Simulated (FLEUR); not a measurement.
# Collinear magnetic orders of 1 ML Cr on Rh(001), 1 substrate layers with FLEUR, part 2 of 3

Aim: find out whether 1 ML Cr on Rh(001), 1 substrate layers carries moments, and which collinear order costs least.

FLEUR MaX-R8.1; PBE; all-electron FLAPW film, Dirac cores, scalar-relativistic bands.

So far, largest spin moment in the muffin-tin sphere (μB): step 2 (start 1: ferro +) 3.25.

## (3) Order 2, typed as antiferro q=(1/2,1/2,0) +-

Another pattern of signs weighs the neighbour shells otherwise.

This order needs a doubled cell of 4 atoms. The mesh is halved along the doubled vector, so that both cells sample the same points. The k list default-1 (kpts.xml, not shown) is a Γ-centred 5×10×1 mesh.

Contents of inp.xml:

```
<?xml version="1.0" encoding="UTF-8" standalone="no"?>
<fleurInput fleurInputVersion="0.39">
   <comment>
      CrRh
   </comment>
   <calculationSetup>
      <cutoffs Kmax="3.6" Gmax="10.8" GmaxXC="10.8" numbands="0"/>
      <scfLoop itmax="120" minDistance="0.00002" maxIterBroyd="15" imix="Anderson" alpha="0.03" precondParam="0.0" spinf="2.0" sdNocoIR="T"/>
      <coreElectrons ctail="T" frcor="F" kcrel="0" coretail_lmax="0"/>
      <xcFunctional name="pbe" relativisticCorrections="F"/>
      <magnetism jspins="2"/>
      <soc l_soc="F" theta="0.0" phi="0.0" spav="F"/>
      <expertModes spex="0" secvar="F"/>
      <geometryOptimization l_f="F" forcealpha="1.0" forcemix="BFGS" epsdisp="0.00001" epsforce="0.00001"/>
      <ldaU l_linMix="F" mixParam="0.05" spinf="1.0"/>
   </calculationSetup>
   <cell>
      <bzIntegration valenceElectrons="58.0" mode="hist" fermiSmearingEnergy="0.00110248">
         <kPointListSelection listName="default-1"/>
         <xi:include xmlns:xi="http://www.w3.org/2001/XInclude" href="kpts.xml"> </xi:include>
      </bzIntegration>
      <xi:include xmlns:xi="http://www.w3.org/2001/XInclude" href="sym.xml"> </xi:include>
      <filmLattice scale="1.0" dVac="8.92" dTilda="11.42">
         <bravaisMatrixFilm>
            <row-1>   10.1439175560240784     0.0000000000000000</row-1>
            <row-2>    5.0719587780120392     5.0719587780120392</row-2>
         </bravaisMatrixFilm>
         <vacuumEnergyParameters vacuum="1" spinUp="-.25" spinDown="-.25"/>
         <vacuumEnergyParameters vacuum="2" spinUp="-.25" spinDown="-.25"/>
      </filmLattice>
   </cell>
   <atomSpecies>
      <species name="Rhodium (Rh)" element="Rh" atomicNumber="45">
         <mtSphere radius="2.35" gridPoints="777" logIncrement="0.016"/>
         <atomicCutoffs lmax="8" lnonsphr="6"/>
         <electronConfig flipSpins="F">
            <coreConfig>(1s1/2) (2s1/2) (2p1/2) (2p3/2) (3s1/2) (3p1/2) (3p3/2) (4s1/2) (3d3/2) (3d5/2)</coreConfig>
            <valenceConfig>(4p1/2) (4p3/2) (5s1/2) (4d3/2) (4d5/2)</valenceConfig>
            <stateOccupation state="(5s1/2)" spinUp="0.500000" spinDown="0.500000"/>
            <stateOccupation state="(4d3/2)" spinUp="1.600000" spinDown="1.600000"/>
            <stateOccupation state="(4d5/2)" spinUp="2.400000" spinDown="2.400000"/>
         </electronConfig>
         <energyParameters s="5" p="5" d="4" f="4"/>
         <lo type="SCLO" l="1" n="4" eDeriv="0"/>
      </species>
      <species name="Chromium (2.500" element="Cr" atomicNumber="24">
         <mtSphere radius="2.35" gridPoints="777" logIncrement="0.016"/>
         <atomicCutoffs lmax="8" lnonsphr="6"/>
         <electronConfig flipSpins="F">
            <coreConfig>(1s1/2) (2s1/2) (2p1/2) (2p3/2)</coreConfig>
            <valenceConfig>(3s1/2) (3p1/2) (3p3/2) (4s1/2) (3d3/2) (3d5/2)</valenceConfig>
            <stateOccupation state="(4s1/2)" spinUp="0.5" spinDown="0.5"/>
            <stateOccupation state="(3d3/2)" spinUp="1.0" spinDown="1.0"/>
            <stateOccupation state="(3d5/2)" spinUp="2.75" spinDown="0.25"/>
         </electronConfig>
         <energyParameters s="4" p="4" d="3" f="4"/>
         <lo type="SCLO" l="0" n="3" eDeriv="0"/>
         <lo type="SCLO" l="1" n="3" eDeriv="0"/>
      </species>
      <species name="Chromium (-2.500" element="Cr" atomicNumber="24">
         <mtSphere radius="2.35" gridPoints="777" logIncrement="0.016"/>
         <atomicCutoffs lmax="8" lnonsphr="6"/>
         <electronConfig flipSpins="F">
            <coreConfig>(1s1/2) (2s1/2) (2p1/2) (2p3/2)</coreConfig>
            <valenceConfig>(3s1/2) (3p1/2) (3p3/2) (4s1/2) (3d3/2) (3d5/2)</valenceConfig>
            <stateOccupation state="(4s1/2)" spinUp="0.5" spinDown="0.5"/>
            <stateOccupation state="(3d3/2)" spinUp="1.0" spinDown="1.0"/>
            <stateOccupation state="(3d5/2)" spinUp="0.25" spinDown="2.75"/>
         </electronConfig>
         <energyParameters s="4" p="4" d="3" f="4"/>
         <lo type="SCLO" l="0" n="3" eDeriv="0"/>
         <lo type="SCLO" l="1" n="3" eDeriv="0"/>
      </species>
   </atomSpecies>
   <atomGroups>
      <atomGroup species="Rhodium (Rh)">
         <filmPos label="                   1">.0000000000 .0000000000 -1.7093837303</filmPos>
         <filmPos label="                   2">1.000/2.000 .0000000000 -1.7093837303</filmPos>
         <force calculate="T" relaxXYZ="TTT"/>
      </atomGroup>
      <atomGroup species="Chromium (2.500">
         <filmPos label="                   3">.0000000000 1.000/2.000 1.7093837303</filmPos>
         <force calculate="T" relaxXYZ="TTT"/>
      </atomGroup>
      <atomGroup species="Chromium (-2.500">
         <filmPos label="                   4">1.000/2.000 1.000/2.000 1.7093837303</filmPos>
         <force calculate="T" relaxXYZ="TTT"/>
      </atomGroup>
   </atomGroups>
   <output dos="F" band="F" slice="F">
      <bandDOS minEnergy="-.5*Htr" maxEnergy="0.5*Htr" sigma="0.015" storeEVData="T"/>
      <plotting iplot="0" polar="F">
         <plot TwoD="T" vec1="  1.0  0.0  0.0" vec2="  0.0  1.0  0.0" vec3="  0.0  0.0  1.0" zero="  0.0  0.0 -0.5" file="plot"/>
      </plotting>
      <moessbauerParams electricFieldGradient="F" isomerShift="F" coreHyperfine="F" valenceHyperfine="F"/>
   </output>
</fleurInput>
```

Contents of crystal.txt:

```
CrRh
&input film=T cartesian=F /
5.36793000000  0.00000000000  0.00000000000
2.68396500000  2.68396500000  0.00000000000
0.00000000000  0.00000000000  1.00000000000
1.8897261246
1.0 1.0 1.0

4
45 0.00000000000  0.00000000000  -1.70938373032
45 0.50000000000  0.00000000000  -1.70938373032
24 0.00000000000  0.50000000000  1.70938373032 : 2.500
24 0.50000000000  0.50000000000  1.70938373032 : -2.500

&kpt div1=5 div2=10 div3=1 gamma=T /
```

The run is started by

```bash
$ OMP_NUM_THREADS=1 inpgen -f crystal.txt > inpgen.log  # inp.xml is then edited as shown
$ OMP_NUM_THREADS=1 mpirun -n 4 fleur_MPI > fleur.log
```

Output:

```text
[banner, memory and clock lines left out]
Welcome to FLEUR        (www.flapw.de)
      MaX-Release 8.1          (www.max-centre.eu)

 ========== k-point set info ==========
 Selected k-point list: default-1
 k-point list type: mesh
 0 x 0 x 0
 Number of k points: 20

 ------------Calculation Setup---------------------------
 Number of PE/node        :            4
 Number of OMP-threads    :            1
 k-points in parallel     :            4
 pe's per k-point         :            1
 No of k-point loops      :            5
 Eigenvalue solver        :       lapack
 Number of basis functions:          508
 Approximate size of matrices (H+S) per k-point:         0.008 GB
 Iteration:     1   Distance:      31.22533296 me/bohr^3
 Iteration:     2   Distance:      21.14443434 me/bohr^3
 Iteration:     3   Distance:      17.48027251 me/bohr^3
 Iteration:     4   Distance:       9.50133513 me/bohr^3
 Iteration:     5   Distance:       8.50751479 me/bohr^3
 Iteration:     6   Distance:       6.79788467 me/bohr^3
 Iteration:     7   Distance:       4.95464793 me/bohr^3
 Iteration:     8   Distance:       6.30240989 me/bohr^3
 Iteration:     9   Distance:       6.53393373 me/bohr^3
 Iteration:    10   Distance:       6.42292991 me/bohr^3
[... 20 iterations left out ...]
 Iteration:    31   Distance:       0.00095704 me/bohr^3
 Iteration:    32   Distance:       0.00052091 me/bohr^3
 Iteration:    33   Distance:       0.00043433 me/bohr^3
 Iteration:    34   Distance:       0.00039451 me/bohr^3
 Iteration:    35   Distance:       0.00032966 me/bohr^3
 Iteration:    36   Distance:       0.00011087 me/bohr^3
 Iteration:    37   Distance:       0.00006633 me/bohr^3
 Iteration:    38   Distance:       0.00005927 me/bohr^3
 Iteration:    39   Distance:       0.00002854 me/bohr^3
 Iteration:    40   Distance:       0.00001238 me/bohr^3

 ********************************************************************
 Run finished successfully
 Stop message:
   all done
 ********************************************************************

--- out.xml (last complete iteration) ---
<iteration numberForCurrentRun="   40" overallNumber="   40">
         [... left out ...]
         <bandgap value="0.0043176924" units="eV"/>
         <sumValenceSingleParticleEnergies value="-61.4826094711" units="Htr"/>
         <FermiEnergy value="-0.1693576949" units="Htr"/>
         <valenceDensity>
            <mtCharges spin="1">
               <mtCharge atomType="1" total="6.6714574" s="0.1611209" p="3.0671284" d="3.4281731" f="0.0118396"/>
               <mtCharge atomType="2" total="7.6942352" s="1.1725688" p="3.1066498" d="3.4024577" f="0.0094184"/>
               <mtCharge atomType="3" total="4.8650726" s="1.1353767" p="3.1002892" d="0.6130807" f="0.0123620"/>
            </mtCharges>
            <mtCharges spin="2">
               <mtCharge atomType="1" total="6.6714609" s="0.1611213" p="3.0671289" d="3.4281756" f="0.0118396"/>
               <mtCharge atomType="2" total="4.8650749" s="1.1353769" p="3.1002894" d="0.6130827" f="0.0123620"/>
               <mtCharge atomType="3" total="7.6942373" s="1.1725687" p="3.1066500" d="3.4024597" f="0.0094185"/>
            </mtCharges>
            <spinDependentCharge spin="1" total="28.9999915" interstitial="2.8422460" mtSpheres="25.9022227" vacuum1="0.1354048" vacuum2="0.1201180"/>
            <spinDependentCharge spin="2" total="29.0000090" interstitial="2.8422515" mtSpheres="25.9022341" vacuum1="0.1354053" vacuum2="0.1201182"/>
            <totalCharge value="58.0000005257"/>
         </valenceDensity>
         [... left out ...]
         <magneticMomentsInMTSpheres units="muBohr">
            <globalMagMoment atomType="1" vec="0.00000   0.00000   0.00000"/>
            <localMagMoment atomType="1" vec="0.00000   0.00000   0.00000"/>
            <globalMagMoment atomType="2" vec="0.00000   0.00000   2.82916"/>
            <localMagMoment atomType="2" vec="0.00000   0.00000   2.82916"/>
            <globalMagMoment atomType="3" vec="0.00000   0.00000  -2.82916"/>
            <localMagMoment atomType="3" vec="0.00000   0.00000  -2.82916"/>
         </magneticMomentsInMTSpheres>
         [... left out ...]
         <totalEnergy value="   -11672.1523344010" units="Htr">
            <sumOfEigenvalues value="    -7002.7095511240">
               <coreElectrons value="-6941.2269416529"/>
               <valenceElectrons value="-61.4826094711"/>
            </sumOfEigenvalues>
            <densityCoulombPotentialIntegral value="-18616.0743698764"/>
            <densityEffectivePotentialIntegral value="-19105.0272286810"/>
            <chargeDenXCDenIntegral value="-375.4688907532"/>
            <FockExchangeEnergyValence value="0.0000000000"/>
            <FockExchangeEnergyCore value="0.0000000000"/>
         [... left out ...]
            <tkbTimesEntropy value="0.0009195675"/>
            <freeEnergy value="-11672.1532539685"/>
            <extrapolationTo0K value="-11672.1527941847"/>
         </totalEnergy>
         <densityConvergence units="me/bohr^3">
            <chargeDensity spin="1" distance="0.0000075635"/>
            <chargeDensity spin="2" distance="0.0000075210"/>
            <overallChargeDensity distance="0.0000123774"/>
            <spinDensity distance="0.0000086223"/>
         </densityConvergence>
      </iteration>
```

Elapsed: 84 s, on 4 MPI ranks of AMD EPYC 9R45, shared host; peak memory 0.54 GiB.

Spin moment in the muffin-tin sphere by atom:

```tsv
atom	spin moment in the muffin-tin sphere (μB)
Rh1	0.00
Rh2	0.00
Cr3	2.83
Cr4	-2.83
```

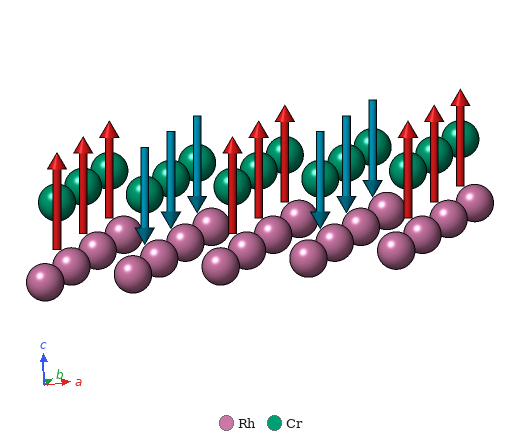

Spin moment in the muffin-tin sphere as arrows, the longest 2.83 μB. Up and down stand for the sign. Arrows give size and sign along the axis of quantisation, drawn up and down the page. The two directions have two colours. 2×3×1 cells are drawn. Some periodic images of atoms are drawn too.

This step gave:

```yaml
free_energy: -317615.4705 eV
program_s_band_gap_on_this_mesh_in_a_metal_only_a_level_spacing: 0.004318 eV
magnetization: 0 μB
final_state: antiferromagnetic
```

It lies 208 meV a seeded atom under the first start, and its largest moment is 2.83 μB against 3.25 μB.

## (4) Order 3, typed as antiferro q=(0,1/2,0) +-

An opposed order shows whether neighbours prefer unlike signs.

The cell is doubled to 4 atoms to hold this order. The mesh is halved along the doubled vector, so that both cells sample the same points. The k list default-1 (kpts.xml, not shown) is a Γ-centred 10×5×1 mesh.

Changes to inp.xml since step 3:

```diff
@@ -24,4 +24,4 @@
          <bravaisMatrixFilm>
-            <row-1>   10.1439175560240784     0.0000000000000000</row-1>
-            <row-2>    5.0719587780120392     5.0719587780120392</row-2>
+            <row-1>    5.0719587780120392     0.0000000000000000</row-1>
+            <row-2>    0.0000000000000000    10.1439175560240784</row-2>
          </bravaisMatrixFilm>
@@ -77,3 +77,3 @@
          <filmPos label="                   1">.0000000000 .0000000000 -1.7093837303</filmPos>
-         <filmPos label="                   2">1.000/2.000 .0000000000 -1.7093837303</filmPos>
+         <filmPos label="                   2">.0000000000 1.000/2.000 -1.7093837303</filmPos>
          <force calculate="T" relaxXYZ="TTT"/>
@@ -81,3 +81,3 @@
       <atomGroup species="Chromium (2.500">
-         <filmPos label="                   3">.0000000000 1.000/2.000 1.7093837303</filmPos>
+         <filmPos label="                   3">1.000/2.000 1.000/4.000 1.7093837303</filmPos>
          <force calculate="T" relaxXYZ="TTT"/>
@@ -85,3 +85,3 @@
       <atomGroup species="Chromium (-2.500">
-         <filmPos label="                   4">1.000/2.000 1.000/2.000 1.7093837303</filmPos>
+         <filmPos label="                   4">1.000/2.000 -1.000/4.000 1.7093837303</filmPos>
          <force calculate="T" relaxXYZ="TTT"/>
```

Contents of crystal.txt:

```
CrRh
&input film=T cartesian=F /
2.68396500000  0.00000000000  0.00000000000
0.00000000000  5.36793000000  0.00000000000
0.00000000000  0.00000000000  1.00000000000
1.8897261246
1.0 1.0 1.0

4
45 0.00000000000  0.00000000000  -1.70938373032
45 0.00000000000  0.50000000000  -1.70938373032
24 0.50000000000  0.25000000000  1.70938373032 : 2.500
24 0.50000000000  0.75000000000  1.70938373032 : -2.500

&kpt div1=10 div2=5 div3=1 gamma=T /
```

Output:

```text
[banner, memory and clock lines left out]
Welcome to FLEUR        (www.flapw.de)
      MaX-Release 8.1          (www.max-centre.eu)

 ========== k-point set info ==========
 Selected k-point list: default-1
 k-point list type: mesh
 0 x 0 x 0
 Number of k points: 20

 [... set-up left out ...]
 Iteration:     1   Distance:      31.31320781 me/bohr^3
 Iteration:     2   Distance:      22.04190884 me/bohr^3
 Iteration:     3   Distance:      16.86539231 me/bohr^3
 Iteration:     4   Distance:      18.27681287 me/bohr^3
 Iteration:     5   Distance:       8.52815436 me/bohr^3
[...]
<sumOfEigenvalues value="    -7003.8373430682">
               <coreElectrons value="-6941.8489649841"/>
               <valenceElectrons value="-61.9883780840"/>
            </sumOfEigenvalues>
         [... left out ...]
            <freeEnergy value="-11672.1541963393"/>
            <extrapolationTo0K value="-11672.1537446324"/>
         </totalEnergy>
         <densityConvergence units="me/bohr^3">
            <chargeDensity spin="1" distance="0.0000087393"/>
            <chargeDensity spin="2" distance="0.0000090410"/>
            <overallChargeDensity distance="0.0000092025"/>
            <spinDensity distance="0.0000152166"/>
         </densityConvergence>
      </iteration>
```

Wall time 75 s (4 MPI ranks); peak memory 0.55 GiB; 5 min of CPU time.

Spin moment in the muffin-tin sphere by atom:

```tsv
atom	spin moment in the muffin-tin sphere (μB)
Rh1	0.00
Rh2	0.00
Cr3	3.04
Cr4	-3.04
```

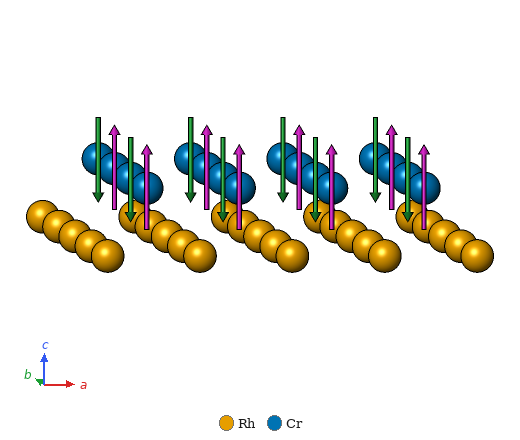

Spin moment in the muffin-tin sphere as arrows, the longest 3.04 μB. Up and down stand for the sign. Arrows give size and sign along the axis of quantisation, drawn up and down the page. The two directions have two colours. 4×2×1 cells are drawn. Some periodic images of atoms are drawn too.

Read from the output:

```yaml
free_energy: -317615.4962 eV
program_s_band_gap_on_this_mesh_in_a_metal_only_a_level_spacing: 0.009127 eV
magnetization: 0 μB
final_state: antiferromagnetic
```

It lies 221 meV a seeded atom under the first start, and its largest moment is 3.04 μB against 3.25 μB.

(Continued in part 3 of 3.)

[Logs and program files are shortened in this print: banners, set-up blocks, solver, clock and traceback lines can be left out without a mark of their own.]

[Logs are printed without paths, hosts, clocks, repeated set-up lines and the standing remarks that a program may print on its own settings, such as how far it seeks lower states.]

[Hosts, paths, dates, database ids (printed as entryN), source tags and the programs' standing remarks are cut or masked in the printed files.]

[Where a cell is said to come from a database of computed structures, the database is the Materials Project.]
